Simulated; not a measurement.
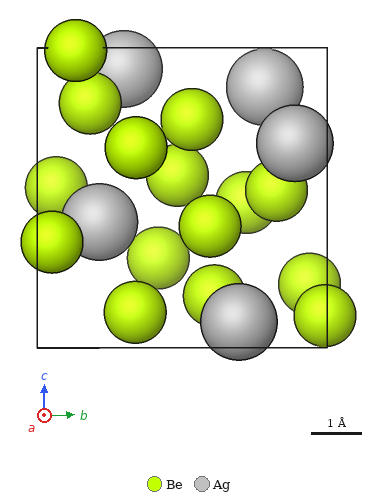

Starting frame of a dynamics run of an amorphous cell of composition Be₃Ag (20 atoms in the cell). It starts from the last geometry of an earlier run, with fresh velocities. The picture is a spheres-only view of the simulation cell, seen along the a axis.

These are results of an electronic-structure code, DFT PBE, scalar-relativistic, plane waves, PAW, not measurements.

The input:
```yaml
crystal:
  lattice:
    - [5.99465, 0.008535, -0.164078]
    - [0.008535, 5.839466, 0.003265]
    - [-0.164078, 0.003265, 6.050403]
  atoms:
    - { symbol: Be, position: [0.659266202, 0.5334537617, 0.7613427483] }
    - { symbol: Be, position: [0.6235588173, 0.1826418433, 0.8162378434] }
    - { symbol: Be, position: [0.4648314881, 0.8252020611, 0.5247972493] }
    - { symbol: Be, position: [0.4238710628, 0.6107540917, 0.1731940511] }
    - { symbol: Be, position: [0.6874669891, 0.3377699552, 0.1186149667] }
    - { symbol: Be, position: [0.0266566079, 0.4176263383, 0.2996426916] }
    - { symbol: Be, position: [0.9477075985, 0.3408261052, 0.6674149775] }
    - { symbol: Be, position: [0.3395380807, 0.4834607309, 0.5750136868] }
    - { symbol: Be, position: [0.5522996832, 0.9923865289, 0.1067270498] }
    - { symbol: Be, position: [0.9478475001, 0.1324187263, 0.9915459523] }
    - { symbol: Be, position: [0.1723938384, 0.9392980144, 0.2117667825] }
    - { symbol: Be, position: [0.1655548096, 0.0657486465, 0.5343379047] }
    - { symbol: Be, position: [0.7451735344, 0.5961566082, 0.4055859013] }
    - { symbol: Be, position: [0.0975942483, 0.7222704947, 0.4844174368] }
    - { symbol: Be, position: [0.8954632158, 0.0508356734, 0.3530223459] }
    - { symbol: Ag, position: [0.2813680893, 0.2991607454, 0.9300909765] }
    - { symbol: Ag, position: [0.8099604877, 0.8885472371, 0.6814007314] }
    - { symbol: Ag, position: [0.2759086284, 0.7848252568, 0.8689019488] }
    - { symbol: Ag, position: [0.858352274, 0.6956256968, 0.086259082] }
    - { symbol: Ag, position: [0.5247596684, 0.2140588992, 0.4198227827] }
  symmetry: { detect: false }
basis:
  ecutwfc: 420
  xc_grid: 1
kpoints:
  mp_grid: { grid: [1, 1, 1], shift: [0.25, 0.25, 0.25] }
hamiltonian:
  xc: pbe
scf:
  occupations: { method: fermi_dirac, width: 0.0741 }
  lower_state_search: "off"
  convergence: { dr2_threshold: 1.0e-05 }
output:
  forces: true
  stress: true
md:
  timestep: 1.5
  n_steps: 250
  ensemble: nvt_langevin
  friction: 0.03
  temperature: 860.0
  initial_velocities: maxwell_boltzmann
  seed: 60161
```

Command:
```bash
dft run input.yaml --threads 2 --pin off --max-ram 5120MiB --backend cpu --events-out ev --progress --plain --runs-dir out
```

**Predict how the run goes.**

The mean temperature in the second half is 937 K (standard deviation 115 K). The potential energy in the second half lies on average 22.1 meV per atom below the first frame. The mean pressure there is 7.1 GPa. Root-mean-square distances from the starting positions over the second half, with the common drift of all atoms taken out: Be 0.48 Å, Ag 0.36 Å. Against the typical shortest distance between atoms in the first frame, about 2.1 Å these are large excursions, but over 375 fs one can't yet tell strong vibration from the start of diffusion.

Along the run (each row but the first and the last is the mean over the interval that it begins):

| time (fs) | potential energy (meV/atom) | T (K) | p (GPa) |
| --- | --- | --- | --- |
| 0.0 | 0.0 | 817 | 7.7 |
| 37.5 | -27.4 | 1107 | 8.0 |
| 75.0 | -28.6 | 997 | 7.0 |
| 112.5 | -43.0 | 928 | 6.4 |
| 150.0 | -25.4 | 878 | 6.7 |
| 187.5 | -33.7 | 882 | 6.2 |
| 225.0 | -13.7 | 952 | 7.5 |
| 262.5 | -35.3 | 951 | 6.6 |
| 300.0 | -22.4 | 895 | 7.2 |
| 337.5 | -6.1 | 995 | 8.0 |
| 375.0 | -3.4 | 1232 | 8.4 |

The paths of the atoms:

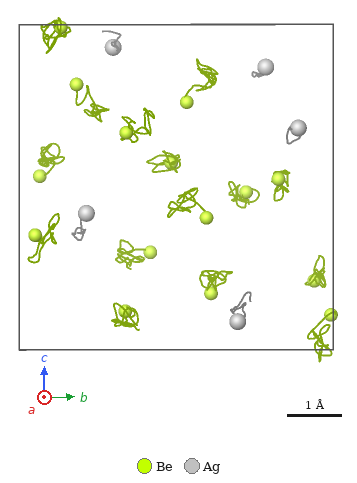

Limits of the set-up: the k-point mesh may be coarse for a cell with partly filled bands; the periodic images lie only 5.8 Å apart, so the values are limited by the cell's size.

The PBE dynamics run behind this (20 atoms in its input) needed 3 min (wall time) on 2 threads of Arm Neoverse V2, with a peak memory of 0.46 GiB. The host was shared with other jobs. The program was a development build.
